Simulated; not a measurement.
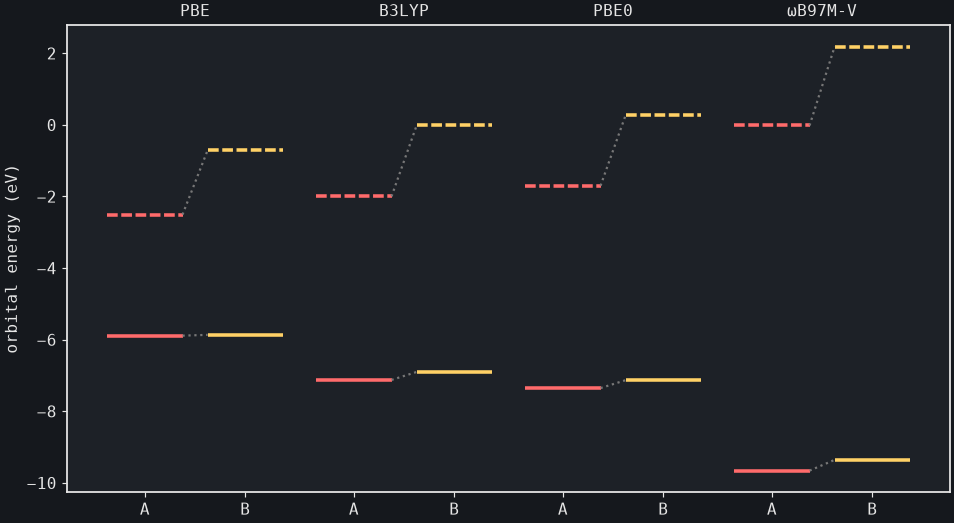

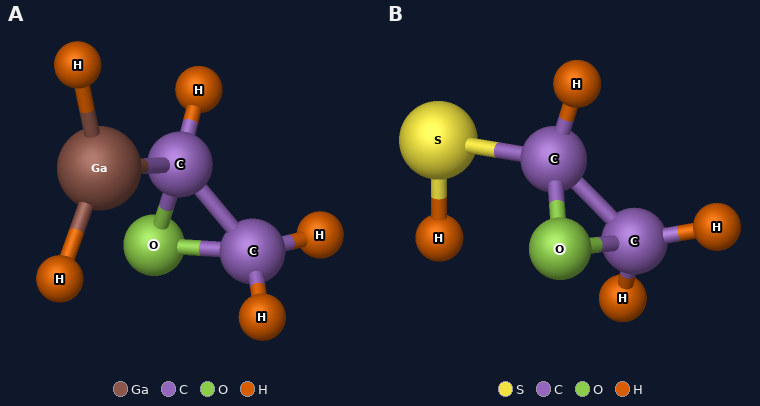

One change: A, C₂H₅GaO (SMILES [GaH2][C@H]1CO1), becomes B, C₂H₄OS (SMILES S[C@@H]1CO1). GaH₂ on C is replaced by SH. HOMO (solid) and LUMO (dashed) computed in def2-TZVPP at PBE0-D4/def2-TZVP geometries, both minima by their frequencies, gas phase. Empty levels above zero depend strongly on the basis.

> What does the change do to HOMO and LUMO?

PBE: the HOMO rises by 0.02 eV, the LUMO rises by 1.80 eV, and the separation goes from 3.38 to 5.16 eV. B3LYP: the HOMO rises by 0.22 eV, the LUMO rises by 1.98 eV, and the separation goes from 5.13 to 6.89 eV. PBE0: the HOMO rises by 0.22 eV, the LUMO rises by 1.97 eV, and the separation goes from 5.65 to 7.40 eV. ωB97M-V: the HOMO rises by 0.30 eV, the LUMO rises by 2.20 eV, and the separation goes from 9.64 to 11.54 eV.

> Do the functionals agree on the effect?

They agree on the direction for both levels; the HOMO shift lies between 0.02 and 0.30 eV and the LUMO shift between 1.80 and 2.20 eV, while the separations themselves differ by up to 6.4 eV between functionals.
